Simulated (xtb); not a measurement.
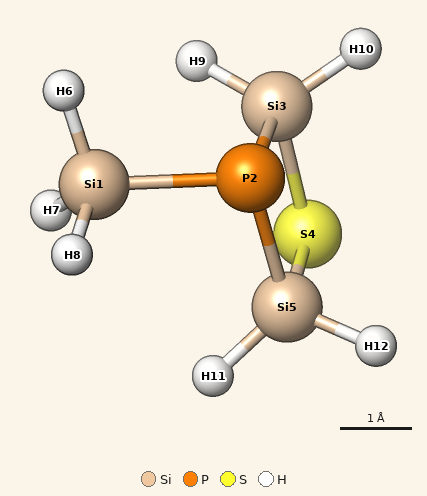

Figure 1. The starting structure (ball-and-stick view, seen at a tilt; atoms are numbered from 1 in the order of the input). Bond lengths as drawn: H–Si 1.45 to 1.47 Å, P–Si 2.23 to 2.24 Å and S–Si 2.16 Å.

**Geometry relaxation of Si₃PH₇S (part 1 of 5)**

Si₃PH₇S, computed with GFN1-xTB (xtb 6.7.1).

The geometry comes from this level: GFN2-xTB.

### Log
```
* xtb version 6.7.1
   ID    Z sym.   atoms
    1   14 Si     1, 3, 5
    2   15 P      2
    3   16 S      4
    4    1 H      6-12

           -------------------------------------------------
          |                Calculation Setup                |
           -------------------------------------------------

          program call               : xtb struc.xyz --ohess vtight --gfn 1
          coordinate file            : struc.xyz
          omp threads                :                     1

molecular fragmentation (1/2 indicates fragments):
111111111212
# atoms in fragment 1/2:    10     2
 fragment masses (1/2) :      152.33        2.02
CMA distance (Bohr)    :   3.443
constraining FC (au)   :  0.0500

           -------------------------------------------------
          |                 G F N 1 - x T B                 |
           -------------------------------------------------

      * Hamiltonian:
        H0-scaling (s, p, d)           1.850000    2.250000    2.000000
        zeta-weighting                 0.000000
      * Dispersion:
        s8                             2.400000
        a1                             0.630000
        a2                             5.000000
        s9                             0.000000
      * Repulsion:
        kExp                           1.500000
        rExp                           1.000000
      * Coulomb:
        alpha                          2.000000
        third order                    atomic
        anisotropic                    false
      * Halogen bond correction:
        rad-scale                      1.300000
        damping                        0.440000

          ...................................................
          :                      SETUP                      :
          :.................................................:
          :  # basis functions                  64          :
          :  # atomic orbitals                  59          :
          :  # shells                           29          :
          :  # electrons                        30          :
          :  # halogen bonds                     0          :
          :  max. iterations                   250          :
          :  Hamiltonian                  GFN1-xTB          :
          :  restarted?                      false          :
          :  GBSA solvation                  false          :
          :  PC potential                    false          :
          :  electronic temp.          300.0000000     K    :
          :  accuracy                    1.0000000          :
          :  -> integral cutoff          0.2500000E+02      :
          :  -> integral neglect         0.1000000E-07      :
          :  -> SCF convergence          0.1000000E-05 Eh   :
          :  -> wf. convergence          0.2000000E-04 e    :
          :  Broyden damping             0.4000000          :
          :  net charge                          0          :
          :  unpaired electrons                  0          :
          ...................................................

 iter      E             dE          RMSdq      gap      omega  full diag
   1    -15.8435626 -0.158436E+02  0.565E+00    4.04       0.0  T
   2    -15.8476608 -0.409813E-02  0.371E+00    4.65       1.0  T
   3    -15.6455043  0.202156E+00  0.289E+00    3.44       1.0  T
   4    -15.8893744 -0.243870E+00  0.345E-01    4.24       1.0  T
   5    -15.8899896 -0.615243E-03  0.140E-01    4.27       1.0  T
   6    -15.8903244 -0.334730E-03  0.298E-02    4.28       1.0  T
   7    -15.8903316 -0.729305E-05  0.153E-02    4.28       1.9  T
   8    -15.8903341 -0.243444E-05  0.348E-03    4.28       8.3  T
   9    -15.8903343 -0.179233E-06  0.170E-03    4.28      17.0  T
  10    -15.8903343 -0.519311E-07  0.309E-04    4.28      93.5  T
  11    -15.8903343 -0.142456E-08  0.180E-04    4.28     160.2  T
  12    -15.8903343 -0.637915E-09  0.517E-05    4.28     558.1  T

   *** convergence criteria satisfied after 12 iterations ***

         #    Occupation            Energy/Eh            Energy/eV
      -------------------------------------------------------------
         1        2.0000           -0.8409035             -22.8821
       ...           ...                  ...                  ...
         9        2.0000           -0.4680447             -12.7361
        10        2.0000           -0.4571088             -12.4386
        11        2.0000           -0.4522819             -12.3072
        12        2.0000           -0.4209343             -11.4542
        13        2.0000           -0.4157199             -11.3123
        14        2.0000           -0.4119188             -11.2089
        15        2.0000           -0.3811688             -10.3721 (HOMO)
        16                         -0.2239594              -6.0942 (LUMO)
        17                         -0.2026160              -5.5135
        18                         -0.2014555              -5.4819
        19                         -0.1941212              -5.2823
        20                         -0.1788392              -4.8665
       ...                                ...                  ...
        59                          1.7334529              47.1697
      -------------------------------------------------------------
                  HL-Gap            0.1572094 Eh            4.2779 eV
             Fermi-level           -0.3025641 Eh           -8.2332 eV

 SCC (total)                   0 d,  0 h,  0 min,  0.020 sec
 SCC setup                      ...        0 min,  0.000 sec (  0.455%)
 Dispersion                     ...        0 min,  0.000 sec (  0.182%)
 classical contributions        ...        0 min,  0.000 sec (  0.083%)
 integral evaluation            ...        0 min,  0.005 sec ( 25.622%)
 iterations                     ...        0 min,  0.006 sec ( 31.337%)
 molecular gradient             ...        0 min,  0.008 sec ( 41.450%)
 printout                       ...        0 min,  0.000 sec (  0.816%)

         :::::::::::::::::::::::::::::::::::::::::::::::::::::
         ::                     SUMMARY                     ::
         :::::::::::::::::::::::::::::::::::::::::::::::::::::
         :: total energy             -15.786344910250 Eh    ::
         :: gradient norm              0.045076367439 Eh/a0 ::
         :: HOMO-LUMO gap              4.277884839361 eV    ::
         ::.................................................::
         :: SCC energy               -15.890334312380 Eh    ::
         :: -> electrostatic           0.008951291855 Eh    ::
         :: repulsion energy           0.111209439526 Eh    ::
         :: dispersion energy         -0.007220037396 Eh    ::
         :: halogen bond corr.         0.000000000000 Eh    ::
         :: add. restraining           0.000000000000 Eh    ::
         :: total charge              -0.000000000000 e     ::
         :::::::::::::::::::::::::::::::::::::::::::::::::::::

      -----------------------------------------------------------
     |                   =====================                   |
     |                        A N C O P T                        |
     |                   =====================                   |
     |               Approximate Normal Coordinate               |
     |                Rational Function Optimizer                |
      -----------------------------------------------------------
      -----------------------------------------------------------
     |                   =====================                   |
     |                        A N C O P T                        |
     |                   =====================                   |
     |               Approximate Normal Coordinate               |
     |                Rational Function Optimizer                |
      -----------------------------------------------------------

          ...................................................
          :                      SETUP                      :
          :.................................................:
          :   optimization level         verytight          :
          :   max. optcycles                   240          :
          :   ANC micro-cycles                  20          :
          :   degrees of freedom                30          :
          :.................................................:
          :   RF solver                   davidson          :
          :   write xtbopt.log                true          :
          :   linear?                        false          :
          :   energy convergence         0.1000000E-06 Eh   :
          :   grad. convergence          0.2000000E-03 Eh/α :
          :   maxmium RF displ.          1.0000000          :
          :   Hlow (freq-cutoff)         0.1000000E-01      :
          :   Hmax (freq-cutoff)         5.0000000          :
          :   S6 in model hess.         20.0000000          :
          ...................................................

generating ANC from exact Hessian ...
Using Lindh-Hessian (1995)
 Shifting diagonal of input Hessian by    1.0324259111156933E-002
 Lowest  eigenvalues of input Hessian
    0.010000    0.010016    0.010064    0.000000    0.000000    0.000000
    0.000000    0.000000    0.000000    0.010501    0.010873    0.013080
    0.013617    0.013709    0.013935    0.016099    0.016490    0.019247
 Highest eigenvalues
    0.459526    0.462027    0.590843    0.609639    0.626364    0.626965

........................................................................
.............................. CYCLE    1 ..............................
........................................................................

 iter      E             dE          RMSdq      gap      omega  full diag
   1    -15.8903343 -0.158903E+02  0.125E-05    4.28       0.0  T
   2    -15.8903343  0.148148E-11  0.131E-05    4.28    2205.1  T
   3    -15.8903343 -0.485656E-11  0.237E-06    4.28   12204.1  T
     SCC iter.                  ...        0 min,  0.002 sec
     gradient                   ...        0 min,  0.009 sec
 * total energy  :   -15.7863449 Eh     change       -0.5195133E-10 Eh
   gradient norm :     0.0450759 Eh/α   predicted     0.0000000E+00 (-100.00%)
   displ. norm   :     0.6520052 α      lambda       -0.2293597E-01
   maximum displ.:     0.3996587 α      in ANC's #5, #15, #14, ...

........................................................................
.............................. CYCLE    2 ..............................
........................................................................

 iter      E             dE          RMSdq      gap      omega  full diag
   1    -15.8946638 -0.158947E+02  0.553E-01    5.12       0.0  T
   2    -15.8952798 -0.616014E-03  0.368E-01    5.28       1.0  T
   3    -15.8979512 -0.267134E-02  0.204E-01    5.16       1.0  T
   4    -15.8985952 -0.644056E-03  0.707E-02    5.19       1.0  T
   5    -15.8986070 -0.118091E-04  0.269E-02    5.19       1.1  T
   6    -15.8986151 -0.809463E-05  0.119E-02    5.19       2.4  T
   7    -15.8986168 -0.171456E-05  0.292E-03    5.19       9.9  T
   8    -15.8986169 -0.844112E-07  0.163E-04    5.19     177.6  T
   9    -15.8986169 -0.127304E-09  0.620E-05    5.19     465.9  T
     SCC iter.                  ...        0 min,  0.005 sec
     gradient                   ...        0 min,  0.009 sec
 * total energy  :   -15.7939476 Eh     change       -0.7602717E-02 Eh
   gradient norm :     0.0262346 Eh/α   predicted    -0.1634315E-01 ( 114.96%)
   displ. norm   :     0.2557884 α      lambda       -0.4108222E-02
   maximum displ.:     0.1520572 α      in ANC's #8, #15, #5, ...

........................................................................
.............................. CYCLE    3 ..............................
........................................................................

 iter      E             dE          RMSdq      gap      omega  full diag
   1    -15.9055561 -0.159056E+02  0.123E-01    4.97       0.0  T
   2    -15.9056319 -0.758579E-04  0.606E-02    4.96       1.0  T
   3    -15.9056361 -0.417724E-05  0.462E-02    4.97       1.0  T
   4    -15.9056507 -0.145969E-04  0.209E-02    4.96       1.4  T
   5    -15.9056615 -0.108560E-04  0.604E-03    4.97       4.8  T
   6    -15.9056619 -0.382311E-06  0.291E-03    4.97       9.9  T
   7    -15.9056620 -0.574030E-07  0.303E-04    4.96      95.2  T
   8    -15.9056620 -0.187560E-09  0.453E-05    4.96     636.7  T
   9    -15.9056620 -0.211191E-10  0.135E-05    4.96    2136.8  T
     SCC iter.                  ...        0 min,  0.007 sec
     gradient                   ...        0 min,  0.011 sec
 * total energy  :   -15.7954641 Eh     change       -0.1516439E-02 Eh
   gradient norm :     0.0129039 Eh/α   predicted    -0.2188507E-02 (  44.32%)
   displ. norm   :     0.1881000 α      lambda       -0.1161110E-02
   maximum displ.:     0.1120474 α      in ANC's #4, #14, #3, ...

........................................................................
.............................. CYCLE    4 ..............................
........................................................................

 iter      E             dE          RMSdq      gap      omega  full diag
   1    -15.9046972 -0.159047E+02  0.971E-02    4.95       0.0  T
   2    -15.9046626  0.345984E-04  0.810E-02    4.91       1.0  T
   3    -15.9048422 -0.179590E-03  0.342E-02    4.94       1.0  T
   4    -15.9048559 -0.136916E-04  0.118E-02    4.94       2.4  T
   5    -15.9048559 -0.548174E-07  0.522E-03    4.94       5.5  T
   6    -15.9048562 -0.327112E-06  0.206E-03    4.93      14.0  T
   7    -15.9048563 -0.492560E-07  0.281E-04    4.93     102.6  T
   8    -15.9048563 -0.580197E-09  0.371E-05    4.93     778.6  T
   9    -15.9048563 -0.110489E-10  0.746E-06    4.93    3867.7  T
     SCC iter.                  ...        0 min,  0.005 sec
     gradient                   ...        0 min,  0.010 sec
 * total energy  :   -15.7958623 Eh     change       -0.3982096E-03 Eh
   gradient norm :     0.0075080 Eh/α   predicted    -0.6010965E-03 (  50.95%)
   displ. norm   :     0.1422205 α      lambda       -0.4419531E-03
   maximum displ.:     0.0904124 α      in ANC's #4, #3, #1, ...

........................................................................
.............................. CYCLE    5 ..............................
........................................................................

 iter      E             dE          RMSdq      gap      omega  full diag
   1    -15.9059786 -0.159060E+02  0.436E-02    4.95       0.0  T
   2    -15.9059947 -0.161078E-04  0.293E-02    4.96       1.0  T
   3    -15.9060119 -0.171191E-04  0.164E-02    4.95       1.8  T
   4    -15.9060163 -0.445555E-05  0.531E-03    4.95       5.4  T
   5    -15.9060163 -0.297207E-07  0.151E-03    4.95      19.1  T
   6    -15.9060164 -0.206581E-07  0.448E-04    4.95      64.4  T
   7    -15.9060164 -0.205169E-08  0.183E-04    4.95     157.5  T
   8    -15.9060164 -0.235890E-09  0.333E-05    4.95     867.1  T
     SCC iter.                  ...        0 min,  0.005 sec
     gradient                   ...        0 min,  0.011 sec
 * total energy  :   -15.7961496 Eh     change       -0.2873466E-03 Eh
   gradient norm :     0.0040931 Eh/α   predicted    -0.2254476E-03 ( -21.54%)
   displ. norm   :     0.2131575 α      lambda       -0.3399002E-03
   maximum displ.:     0.1542399 α      in ANC's #4, #3, #1, ...

........................................................................
.............................. CYCLE    6 ..............................
........................................................................

 iter      E             dE          RMSdq      gap      omega  full diag
   1    -15.9062720 -0.159063E+02  0.308E-02    4.97       0.0  T
   2    -15.9062685  0.353969E-05  0.262E-02    4.98       1.1  T
   3    -15.9062847 -0.162319E-04  0.985E-03    4.97       2.9  T
   4    -15.9062858 -0.112590E-05  0.400E-03    4.97       7.2  T
   5    -15.9062860 -0.127445E-06  0.123E-03    4.97      23.4  T
   6    -15.9062860 -0.163782E-07  0.304E-04    4.97      95.0  T
   7    -15.9062860 -0.570292E-09  0.110E-04    4.97     262.4  T
   8    -15.9062860 -0.100226E-09  0.115E-05    4.97    2519.2  T
     SCC iter.                  ...        0 min,  0.005 sec
     gradient                   ...        0 min,  0.009 sec
 * total energy  :   -15.7964154 Eh     change       -0.2657710E-03 Eh
   gradient norm :     0.0032246 Eh/α   predicted    -0.1776726E-03 ( -33.15%)
   displ. norm   :     0.3061133 α      lambda       -0.3699226E-03
   maximum displ.:     0.2113995 α      in ANC's #4, #3, #1, ...
```

Run time: the xtb run behind this (12 atoms in its input) took 1.8 s of wall time on one thread of Intel Xeon Platinum 8488C (Sapphire Rapids). Launch command: `xtb struc.xyz --ohess vtight --gfn 1 > run.log`. The host was shared with other jobs.
